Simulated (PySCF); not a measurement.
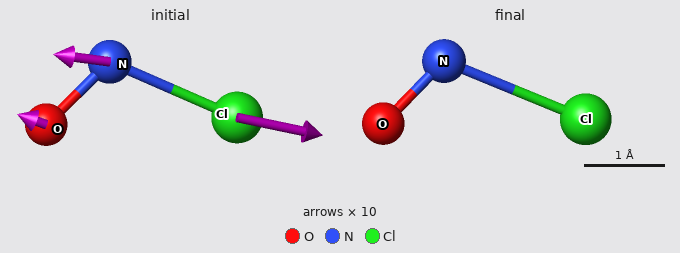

The structure of NOCl before (left) and after (right) a relaxation, at one scale. The purple arrows give the displacements, magnified 10 times.

A ball-and-stick model, seen at a tilt.

The start comes from GFN2-xTB. Its atoms were then displaced at random by about 0.01 Å.

All numbers below come from PBE0-D3(BJ)/def2-SVP geometry optimisation, gas phase (PySCF 2.14.0, density-fitted response routines). 

Q: What changed between the two?

A: The energy falls by 0.156 eV in 4 geometry steps. The atom that moves furthest after the best rigid fit is the Cl atom (0.11 Å). By element the largest moves are Cl 0.11 Å, N 0.07 Å, O 0.04 Å. Among the contacts that change: Cl–N 1.778 → 1.961 Å, N–O 1.159 → 1.130 Å. Cost: 2.3 s on 1 thread of Arm Neoverse V2 (shared host).
